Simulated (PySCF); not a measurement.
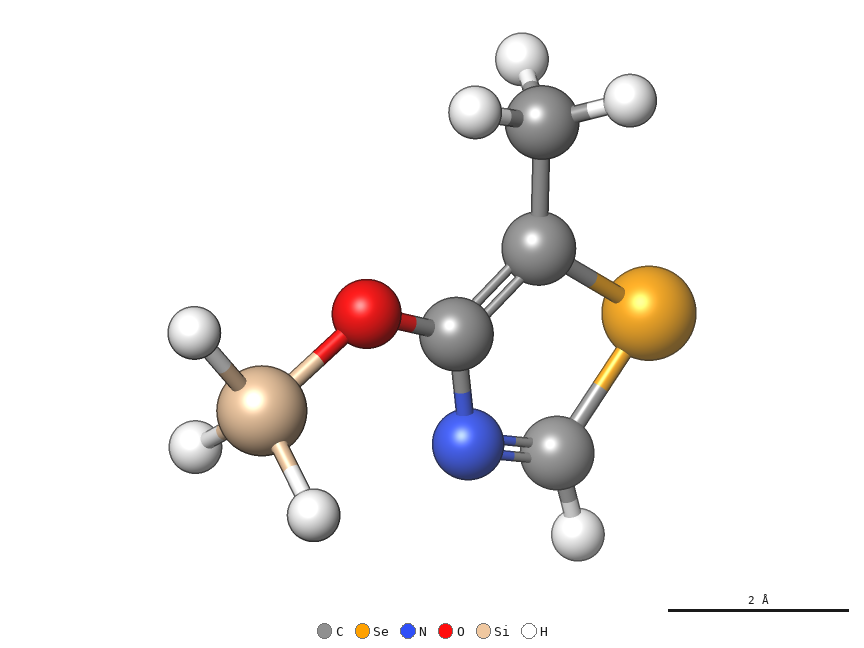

Ball-and-stick drawing of a structure.

The computed structure is the end point of a GFN2-xTB optimisation. No frequency run is at hand to confirm it as a minimum.

Identify the structure.

It has 15 atoms: 4 carbon, 7 hydrogen, 1 nitrogen, 1 oxygen, 1 selenium and 1 silicon (C₄H₇NOSeSi). SMILES: `Cc1[se]cnc1O[SiH3]`. Independent rings (smallest set): 1 of 5 members, 1 of them aromatic. Among its groups: Si–H bond, Si–O bond. Coordination: 1 C tetrahedral; 3 C trigonal planar; 1 Se bent; 1 N bent; 1 O bent; 1 Si tetrahedral.

More results for the same structure follow; atom numbers are the same in all pictures, views and colours differ.

**Charges**

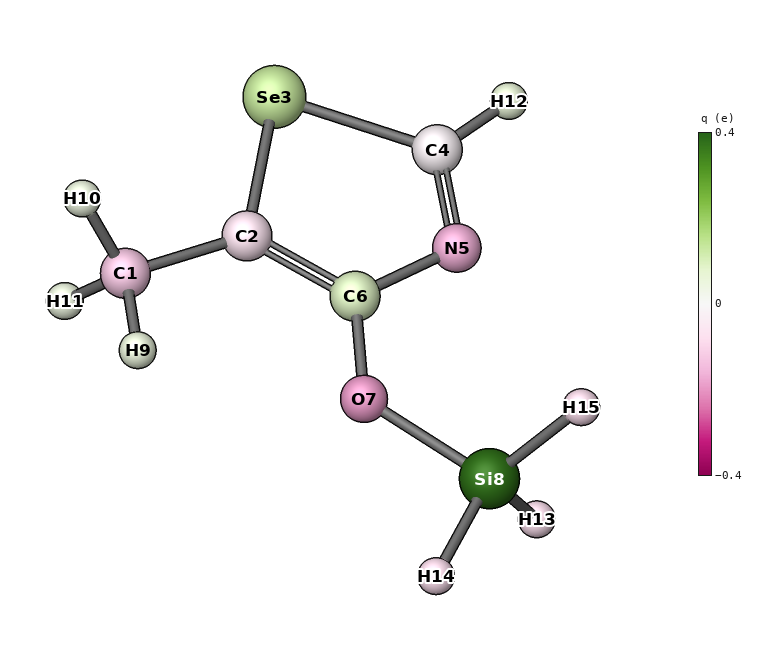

Atoms are coloured by their Hirshfeld charges. No frequency run is at hand to confirm it as a minimum. Properties computed with PBE0/pcSseg-1, gas phase (PySCF 2.14.0).

**Which atom carries the highest charge (most positive or least negative)?**

Si8 (0.38 e).

**And the lowest?**

O7 (−0.19 e).

Give the Hirshfeld charges atom by atom.

| atom | value (e) |
| --- | --- |
| C1 | −0.12 |
| C2 | −0.06 |
| Se3 | 0.13 |
| C4 | −0.02 |
| N5 | −0.17 |
| C6 | 0.09 |
| O7 | −0.19 |
| Si8 | 0.38 |
| H9 | 0.05 |
| H10 | 0.04 |
| H11 | 0.04 |
| H12 | 0.06 |
| H13 | −0.08 |
| H14 | −0.08 |
| H15 | −0.08 |

**Ring current**

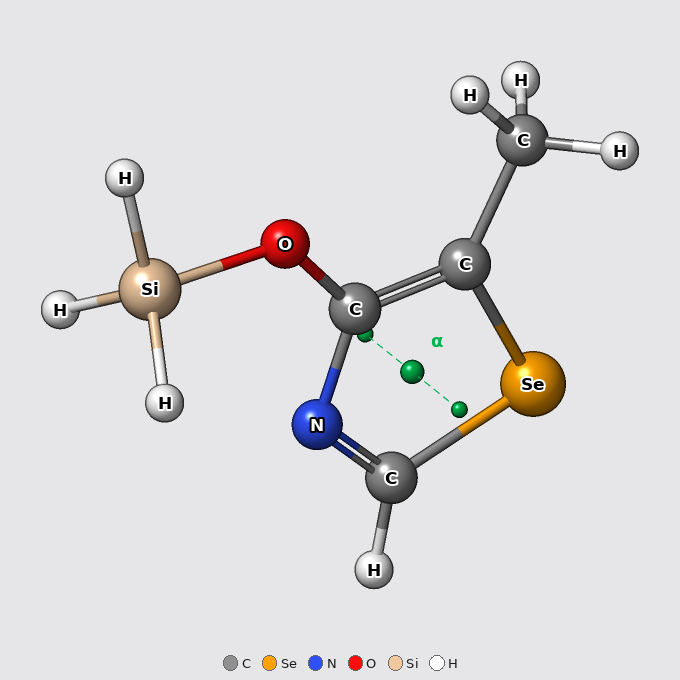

The small points mark where nucleus-independent chemical shifts (NICS) were computed: at the centre of each lettered ring and 1 Å above and below it. No frequency run is at hand to confirm it as a minimum. Method: GIAO PBE0/pcSseg-1 NMR shielding, non-relativistic, gas phase (PySCF 2.14.0).

Give NICS(0), NICS(1) and the out-of-plane component NICS(1)zz for each ring (means of the two sides).

```tsv
ring	members	NICS(0)	NICS(1)	NICS(1)zz
α	C3NSe	−11.1	−10.0	−20.5
```

Values in ppm.

**What do the values say about the ring currents?**

Ring α: diatropic, as in an aromatic ring. NICS is one index among several.

**Electronic properties**

No frequency run is at hand to confirm it as a minimum. Properties computed with PBE0/pcSseg-1, gas phase (PySCF 2.14.0).

Computed properties:

- dipole moment: 1.00 D
- HOMO energy (Kohn–Sham orbital): −6.35 eV
- LUMO energy (Kohn–Sham orbital): −0.95 eV
- HOMO–LUMO gap: 5.41 eV

The geometry is semi-empirical. Around Se, Si such bond lengths and angles can be off by a tenth of an ångström or more and by several degrees, and values that hang on the shape move with them.

Cost: the PBE0/pcSseg-1 NMR shielding run behind this (15 atoms in its input) took 30 s of wall time on one thread (processor not recorded).
